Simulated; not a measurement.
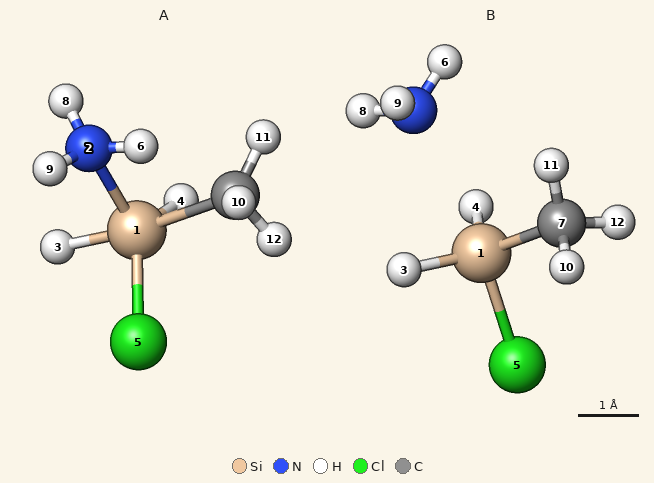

Two geometries of CH$_{8}$ClNSi (started from a transition state, displaced along its imaginary mode), drawn at one scale. One is the start of a relaxation, the other its converged end. Style: ball-and-stick. Shown at a tilt.

Level of theory: RKS PBE0-D4/def2-TZVP. Settings: force threshold 0.005 eV/Å; at most 200 steps.

Q: Which one is relaxed?

A: Structure B is the relaxed one. The atom that moves furthest after the best rigid fit is H6 (1.72 Å). Largest moves by element: H 1.72 Å, Cl 1.68 Å, N 0.70 Å, Si 0.52 Å, C 0.51 Å. Near-neighbour distances that change, for instance: Si1–H6 1.998 → 3.318 Å, Si1–N2 1.927 → 2.752 Å, Si1–C7 2.126 → 1.864 Å, N2–H6 0.938 → 1.013 Å. Bonds break: Si1–N2 (1.93 → 2.75 Å). Bond angles that change, for instance: H3–Si1–C7 171.4° → 115.6°, H4–Si1–C7 87.0° → 115.6°, H4–Si1–Cl5 129.3° → 102.9°. The energy falls by 2.143 eV in 48 accepted moves (56 points after the start). Largest force component: 4.8 eV/Å at the start, 0.004 eV/Å at the end. The line search rejected the trial steps at points 17, 23, 24, 27, 37, 40, 46, 47 of the run, counted from 0. The forces were under the threshold at step 52 (counted from 0), but the run went on from there.

Timing: a run of the PBE0-D4/def2-TZVP calculation behind this (12 atoms in its input) took 2.2 min of wall time on 4 threads of Arm Neoverse V2. Launch command: `dft run in.yaml --threads 4 --pin off --events-out ev --progress --plain --max-ram 9574MiB`. The host was shared with other jobs. The program was a development build.
